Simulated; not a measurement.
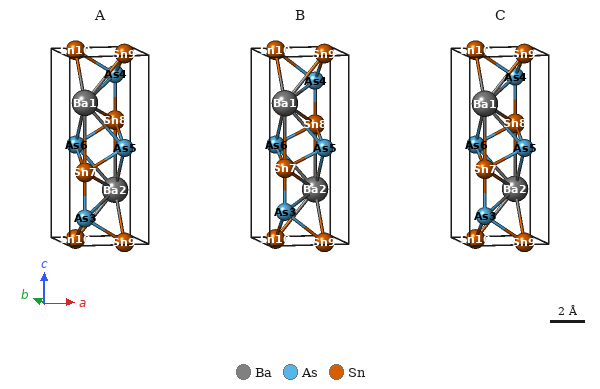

3 geometries from one relaxation of solid BaSn₂As₂ (a generated structure, set up in P4/nmm), in shuffled order. The picture is a ball-and-stick view of the cell of the calculation, seen slightly off an axis.

The start is a swapped structure.

These are results of DFT, PAW plane waves, PBE, not measurements. Set-up: plane-wave cutoff 420 eV; k-point mesh 6 × 6 × 4; occupations cold; smearing width 0.0141 eV; no spin polarisation; atoms relaxed in a fixed cell; force threshold 0.03 eV/Å; at most 80 steps.

> Order the frames from highest to lowest energy.

A, C, B. They are steps 0, 1, 7, at +29.8 meV per atom, +7.2 meV per atom relative to the last. The energy falls by 29.8 meV per atom in 6 accepted moves (7 points after the start). Largest force component: 0.72 eV/Å at the start, 0.012 eV/Å at the end. The line search rejected the trial step at point 5 of the run. The largest moves, 0.39 Å, are those of As3 and As4. As4 goes along −c. By element the largest moves are As 0.39 Å, Sn 0.25 Å, Ba 0.02 Å. The lattice vectors keep their values. Among the contacts that change: Ba1–Sn7 4.132 → 3.860 Å, As3–Sn10 2.816 → 3.039 Å, As3–Sn7 2.729 → 2.588 Å, Ba1–As4 3.660 → 3.538 Å. The space group stays P4/nmm (No. 129).

Time and hardware: the run behind this (10 atoms in its input) took 3.7 min (wall time) on 2 threads of Arm Neoverse V2, with a peak memory of 0.89 GiB. Command: `dft run input.yaml --threads 2 --pin off --max-ram 3584MiB --backend cpu --events-out ev --progress --plain --runs-dir out`. The host was shared, and the program was a development build.
